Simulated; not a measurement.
# Calculations on CH2B

**1. Relaxation**

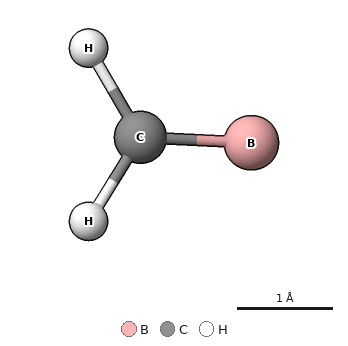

Starting structure of CH$_{2}$B (multiplicity 2). A ball-and-stick model, seen at a tilt.

Computed with UKS PBE0-D4/def2-TZVP.

Input
```yaml
crystal:
  periodic: [false, false, false]
  atoms:
    - {symbol: B, position_ang: [0.154037, -0.971637, 0.880814]}
    - {symbol: C, position_ang: [0.012179, -0.076876, 0.069683]}
    - {symbol: H, position_ang: [0.596441, 0.836732, 0.123297]}
    - {symbol: H, position_ang: [-0.704659, -0.154043, -0.742162]}
basis:
  gaussian: {orbitals: def2-TZVP}
magnetization: {spin_polarized: true, initial_magnetization: 1}
hamiltonian: {xc: pbe0, dispersion: d4}
relax: {f_tol: 0.005, max_steps: 200, constraints: [{distance: [0, 1]}]}
```

> What does the optimiser find from here?

The largest moves after the best rigid fit, 0.027 Å, are those of H3 and H4. By element the largest moves are H 0.027 Å, C 0.017 Å, B 0.017 Å. Bond angles that change, for instance: H3–C2–H4 116.9° → 112.7°, B1–C2–H3 121.6° → 123.7°. Over 3 geometry steps the energy falls by 0.009 eV. Largest force component: 0.19 eV/Å at the start, 0.0036 eV/Å at the end. The run took about 6 core-seconds on a shared host.

Final geometry:

```xyz
4

B     0.1561   -0.9843    0.8922
C     0.0141   -0.0894    0.0812
H     0.5802    0.8384    0.1023
H    -0.6923   -0.1305   -0.7441
```

**2. Relaxation**

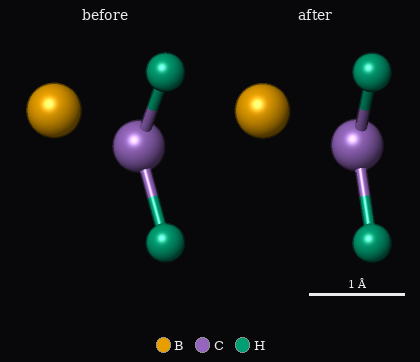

The structure of CH₂B (multiplicity 2) before (left) and after (right) a constrained relaxation, at one scale.

A ball-and-stick model, seen from a free direction.

These are results of UKS PBE0-D4/def2-TZVP, not measurements.

The input:
```yaml
crystal:
  periodic: [false, false, false]
  atoms:
    - {symbol: B, position_ang: [0.154037, -0.971637, 0.880814]}
    - {symbol: C, position_ang: [-0.058283, 0.367562, -0.333215]}
    - {symbol: H, position_ang: [0.525978, 1.281169, -0.279600]}
    - {symbol: H, position_ang: [-0.775121, 0.290395, -1.145059]}
basis:
  gaussian: {orbitals: def2-TZVP}
magnetization: {spin_polarized: true, initial_magnetization: 1}
hamiltonian: {xc: pbe0, dispersion: d4}
relax: {f_tol: 0.005, max_steps: 200, constraints: [{distance: [0, 1]}]}
```

> What changed between the two?

After 10 accepted moves (11 points after the start) the energy has fallen by 0.010 eV. The largest force component goes from 0.077 to 0.00045 eV/Å. The line search rejected the trial step at point 7 of the run, counted from 0. The forces were under the threshold at step 2 (counted from 0), but the run went on from there. The largest move after the best rigid fit is that of C2, 0.098 Å. By element the largest moves are C 0.098 Å, H 0.038 Å, B 0.025 Å. The run took roughly 30 core-seconds on a shared host.

**3. Scan**

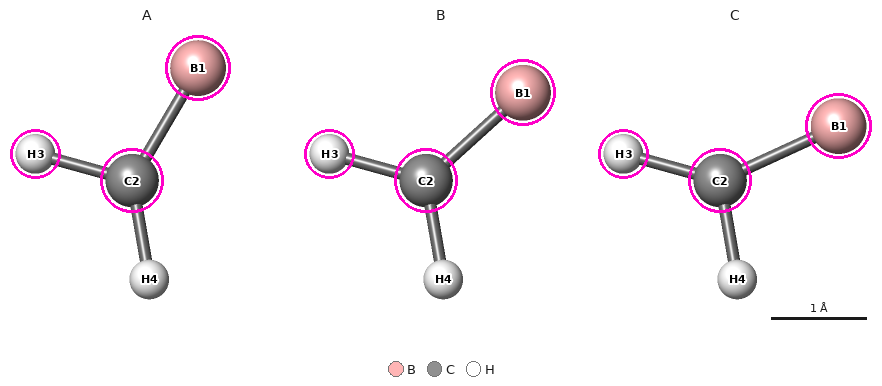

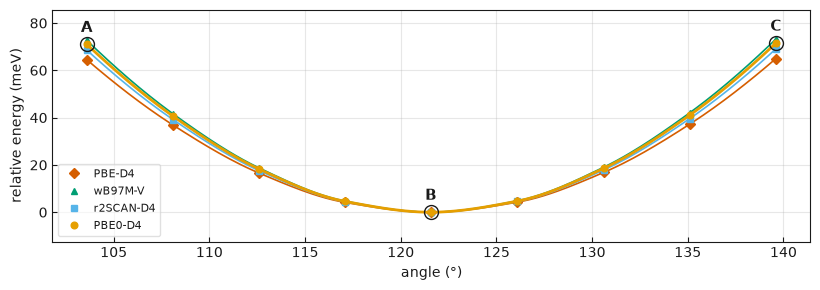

CH$_{2}$B (multiplicity 2): the B1–C2–H3 angle is varied, with the rest of the molecule carried along rigidly. The lettered frames are marked on the plot, at the values of PBE0-D4. A ball-and-stick model, seen onto the plane of the angle. The ringed atoms are those of the scanned coordinate.

Single-point energies from the program with PBE0-D4, r2SCAN-D4, wB97M-V, PBE-D4 in the def2-TZVPP basis, on geometries moved rigidly from the minimum at PBE0-D4/def2-TZVP. Energies are counted from the PBE0-D4/def2-TZVP minimum geometry at the same level.

Read off the main features of the energy profile.

With PBE0-D4: the lowest computed point lies at the angle 121.6° (0.0 meV). At the ends of the scan the energy is 71.0 meV (103.6°) and 71.5 meV (139.6°). The curvature at the lowest point is about 1.5 eV/rad². At 139.6° the levels give PBE-D4 65.0 meV, r2SCAN-D4 69.1 meV, PBE0-D4 71.5 meV, wB97M-V 73.2 meV.
